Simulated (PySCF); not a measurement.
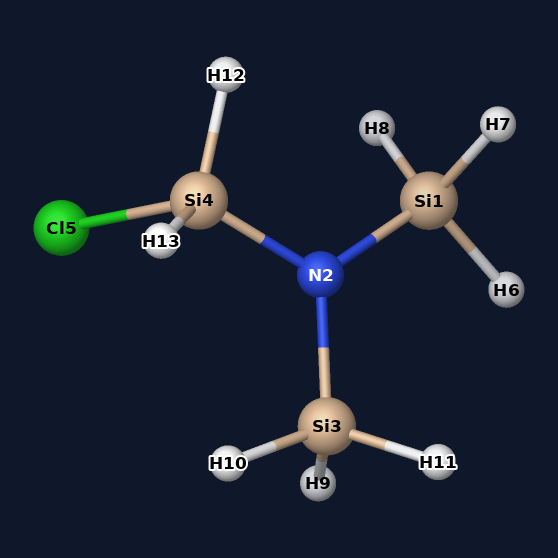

Atoms carry their numbers in the input. The computed structure is the end point of a PBE0-D3(BJ)/def2-SVP optimisation. No frequency run is at hand to confirm it as a minimum.

### What is the geometry at Si3?

Si3 has 4 neighbours (N2 at 1.76, H9 at 1.49, H10 at 1.49, H11 at 1.49 Å); the arrangement is tetrahedral.

### Describe the coordination of atom 1.

Si1 has 4 neighbours (N2 at 1.76, H6 at 1.49, H7 at 1.49, H8 at 1.49 Å); the arrangement is tetrahedral.

### How are the neighbours of atom 2 arranged?

N2 has 3 neighbours (Si1 at 1.76, Si3 at 1.76, Si4 at 1.73 Å); the arrangement is trigonal planar.

### What is the geometry at Si4?

Si4 has 4 neighbours (N2 at 1.73, Cl5 at 2.07, H12 at 1.49, H13 at 1.49 Å); the arrangement is tetrahedral.

### What is the dihedral angle Si3–N2–Si4–Cl5?

72° in size, that is gauche.

Timing: the PBE0-D3(BJ)/def2-SVP geometry optimisation behind this (13 atoms in its input) took 2.7 min on one thread (processor not recorded).
